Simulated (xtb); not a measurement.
Run report: C3H5GaO, frequency calculation (part 2 of 2)

The same run, continued: C3H5GaO; GFN2-xTB (xtb 6.7.1 later snapshot). The geometry was optimised with GFN2-xTB. The settings are looser than a standard set-up, so the numbers are not reference values.

Log, continued
```
 ---------------------------------------------------------------------------
     1   8      2.182 --     2      1.126     6      0.874     3      0.156
     2   6      3.927 --     3      2.635     1      1.126
     3   6      3.967 --     2      2.635     4      1.046     1      0.156
     4   6      3.976 --     3      1.046     7      0.906     8      0.906
                             5      0.871     9      0.104    10      0.103
     5  31      2.734 --     4      0.871     9      0.787    10      0.781
     6   1      0.906 --     1      0.874
     7   1      0.994 --     4      0.906
     8   1      0.994 --     4      0.906
     9   1      0.991 --     5      0.787     4      0.104
    10   1      0.991 --     5      0.781     4      0.103
 ---------------------------------------------------------------------------

Topologies differ in total number of bonds
Writing topology from bond orders to xtbtopo.mol

molecular dipole:
                 x           y           z       tot (Debye)
 q only:       -0.033      -0.030       0.147
Molecule has the following symmetry elements: (sigma)
It seems to be the Cs point group
   full:       -0.032       0.102       0.167       0.505
molecular quadrupole (traceless):
                xx          xy          yy          xz          yz          zz
 q only:        0.618      -1.681      -2.761      -0.041       6.829       2.143
  q+dip:       -0.644      -2.222      -3.719      -0.759       9.290       4.362
   full:        3.718      -2.503      -5.023       1.036       9.479       1.305

           -------------------------------------------------
          |               Frequency Printout                |
           -------------------------------------------------
 projected vibrational frequencies (cm⁻¹)
eigval :       -0.00    -0.00    -0.00    -0.00     0.00     0.00
eigval :       54.19    97.15   138.58   171.37   234.33   259.97
eigval :      299.91   352.93   390.65   519.73   590.55   695.75
eigval :      792.81  1056.27  1057.76  1159.11  1256.93  1401.70
eigval :     1514.16  1575.77  2423.66  2862.34  2879.11  3498.06
 reduced masses (amu)
    1:      3.04    2:      9.79    3:     13.67    4:      8.13    5:     11.71    6:      9.97
    7:      5.62    8:      1.02    9:      1.46   10:      2.27   11:      5.10   12:      4.82
   13:      7.50   14:      1.46   15:      1.05   16:      3.48   17:      1.29   18:      1.03
   19:      5.20   20:      1.20   21:      1.20   22:      1.26   23:      5.58   24:      1.13
   25:      1.02   26:      1.02   27:     11.57   28:      1.10   29:      1.05   30:      1.07
 IR intensities (km·mol⁻¹)
    1:      0.14    2:      0.01    3:      0.00    4:      0.02    5:      0.01    6:      0.01
    7:      1.36    8:      3.80    9:     92.15   10:     68.76   11:     12.25   12:     12.96
   13:      0.45   14:     82.05   15:    112.92   16:     52.59   17:    145.60   18:    449.25
   19:      4.41   20:      2.08   21:      2.09   22:    287.33   23:    218.68   24:      3.23
   25:    464.68   26:    741.80   27:    194.23   28:     22.21   29:     27.20   30:     22.10
 Raman intensities (Ä⁴*amu⁻¹)
    1:      0.00    2:      0.00    3:      0.00    4:      0.00    5:      0.00    6:      0.00
    7:      0.00    8:      0.00    9:      0.00   10:      0.00   11:      0.00   12:      0.00
   13:      0.00   14:      0.00   15:      0.00   16:      0.00   17:      0.00   18:      0.00
   19:      0.00   20:      0.00   21:      0.00   22:      0.00   23:      0.00   24:      0.00
   25:      0.00   26:      0.00   27:      0.00   28:      0.00   29:      0.00   30:      0.00
 output can be read by thermo (or use thermo option).
 writing <g98.out> molden fake output.
 recommended (thermochemical) frequency scaling factor: 1.0
           -------------------------------------------------
          |             Thermodynamic Functions             |
           -------------------------------------------------

cs  symmetry found (for desy threshold:  0.10E+00) used in thermo

          ...................................................
          :                      SETUP                      :
          :.................................................:
          :  # frequencies                          24      :
          :  # imaginary freq.                       0      :
          :  linear?                             false      :
          :  only rotor calc.                    false      :
          :  symmetry                               cs      :
          :  rotational number                       1      :
          :  scaling factor                  1.0000000      :
          :  rotor cutoff                   50.0000000 cm⁻¹ :
          :  imag. cutoff                  -20.0000000 cm⁻¹ :
          :.................................................:

    mode    ω/cm⁻¹     T·S(HO)/kcal·mol⁻¹    T·S(FR)/kcal·mol⁻¹   T·S(vib)
   ------------------------------------------------------------------------
       1     54.19    -1.38882 ( 57.99%)    -1.03240 ( 42.01%)    -1.23908
       2     97.15    -1.04672 ( 93.44%)    -0.85962 (  6.56%)    -1.03445
       3    138.58    -0.84179 ( 98.33%)    -0.75444 (  1.67%)    -0.84033
       4    171.37    -0.72163 ( 99.28%)    -0.69154 (  0.72%)    -0.72141
       5    234.33    -0.55024 ( 99.79%)    -0.59887 (  0.21%)    -0.55034
       6    259.97    -0.49552 ( 99.86%)    -0.56813 (  0.14%)    -0.49562
       7    299.91    -0.42259 ( 99.92%)    -0.52579 (  0.08%)    -0.42267
   ------------------------------------------------------------------------

   temp. (K)  partition function   enthalpy   heat capacity  entropy
                                   cal/mol     cal/K/mol   cal/K/mol   J/K/mol
 298.15  VIB   206.                 3509.525     20.523     21.810
         ROT  0.241E+06              888.727      2.981     27.604
         INT  0.495E+08             4398.253     23.504     49.414
         TR   0.437E+26             1481.212      4.968     40.426
         TOT                        5879.4652    28.4716    89.8393   375.8876

       T/K    H(0)-H(T)+PV         H(T)/Eh          T*S/Eh         G(T)/Eh
   ------------------------------------------------------------------------
    298.15    0.936952E-02    0.669680E-01    0.426855E-01    0.242824E-01
   ------------------------------------------------------------------------

         :::::::::::::::::::::::::::::::::::::::::::::::::::::
         ::                  THERMODYNAMIC                  ::
         :::::::::::::::::::::::::::::::::::::::::::::::::::::
         :: total free energy         -14.095352808445 Eh   ::
         ::.................................................::
         :: total energy              -14.119635223954 Eh   ::
         :: zero point energy           0.057598434085 Eh   ::
         :: G(RRHO) w/o ZPVE           -0.033316018576 Eh   ::
         :: G(RRHO) contrib.            0.024282415508 Eh   ::
         :::::::::::::::::::::::::::::::::::::::::::::::::::::

           -------------------------------------------------
          | TOTAL ENERGY              -14.119635223954 Eh   |
          | TOTAL ENTHALPY            -14.052667265743 Eh   |
          | TOTAL FREE ENERGY         -14.095352808445 Eh   |
          | GRADIENT NORM               0.000046388589 Eh/α |
          | HOMO-LUMO GAP               4.222466611306 eV   |
           -------------------------------------------------

------------------------------------------------------------------------
------------------------------------------------------------------------
 total:
 *  cpu-time:     0 d,  0 h,  0 min,  0.359 sec
 * ratio c/w:     1.000 speedup
 SCF:
 *  cpu-time:     0 d,  0 h,  0 min,  0.007 sec
 * ratio c/w:     1.000 speedup
 analytical hessian:
 *  cpu-time:     0 d,  0 h,  0 min,  0.341 sec
 * ratio c/w:     1.000 speedup
```

File vibspectrum
```
$vibrational spectrum
#  mode     symmetry     wave number   IR intensity    selection rules
#                         cm**(-1)      (km*mol⁻¹)        IR
     1                      -0.00         0.00000          -
     2                      -0.00         0.00000          -
     3                      -0.00         0.00000          -
     4                      -0.00         0.00000          -
     5                       0.00         0.00000          -
     6                       0.00         0.00000          -
     7        a             54.19         1.35539         YES
     8        a             97.15         3.80001         YES
     9        a            138.58        92.15113         YES
    10        a            171.37        68.76007         YES
    11        a            234.33        12.24896         YES
    12        a            259.97        12.96454         YES
    13        a            299.91         0.44931         YES
    14        a            352.93        82.04861         YES
    15        a            390.65       112.91638         YES
    16        a            519.73        52.59057         YES
    17        a            590.55       145.60242         YES
    18        a            695.75       449.24890         YES
    19        a            792.81         4.41374         YES
    20        a           1056.27         2.07997         YES
    21        a           1057.76         2.08767         YES
    22        a           1159.11       287.33145         YES
    23        a           1256.93       218.68326         YES
    24        a           1401.70         3.22874         YES
    25        a           1514.16       464.67904         YES
    26        a           1575.77       741.79675         YES
    27        a           2423.66       194.22719         YES
    28        a           2862.34        22.21287         YES
    29        a           2879.11        27.20094         YES
    30        a           3498.06        22.09607         YES
$end
```

Standard error
```
normal termination of xtb
```

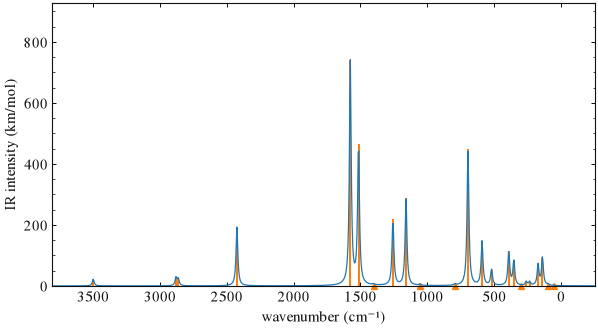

Figure 1. Harmonic infrared spectrum, unscaled: sticks (degenerate modes added up, dark ones marked on the axis) with a Lorentzian envelope of 16 cm⁻¹ full width, scaled to the tallest stick. 24 modes from 54 to 3498 cm⁻¹, none imaginary. The strongest line is at 1576 cm⁻¹ (742 km/mol).

This output came from the following input.

The input (coord)
```
$coord
     -1.307784964547     -1.302739395795      5.543076949581  o
     -0.756873107435     -1.198672178111      3.129726613083  c
     -0.264278198529     -1.393446249777      0.920731259701  c
      0.337372805029     -1.460096890192     -1.748544685855  c
      0.724917838668      2.243123807192     -2.809436932220  ga
     -1.396847756801      0.372653991776      6.253670664224  h
     -1.178244238704     -2.392109814858     -2.815370672251  h
      2.089111128035     -2.522179664016     -2.075996428730  h
      0.355948812835      4.446827927424     -0.816626247496  h
      1.396620989666      3.206600671832     -5.581192725515  h
$end
```

File xcontrol
```
$hess
   step=0.05
$end
```

Launch command:
```bash
xtb coord --hess --input xcontrol --gfn 2 -P 1 > xtb.out 2> xtb.err
```

Key numbers

| quantity | value |
| --- | --- |
| outcome | converged |
| electrons treated | 26 |
| total energy | −14.119635 hartree |
| dispersion energy | −0.005335 hartree |
| basis functions | 31 |
| HOMO | −10.30 eV |
| LUMO | −6.08 eV |
| zero-point energy | 0.057598 hartree |
| dipole moment | 0.50 D |
| wavenumbers, lowest and highest | 54 and 3498 cm⁻¹ |
| hardware | 1 thread of Arm Neoverse N1, 16 GiB of memory available, shared host |
| peak memory | 0.074 GiB |

Remarks

Settings noted for this run: method = gfn2-xtb; task = frequencies; x = {"hess_step": 0.05}; geo = {"prev": "A"}. These settings are looser than, or depart from, a standard set-up, so the numbers are not reference values for this system.
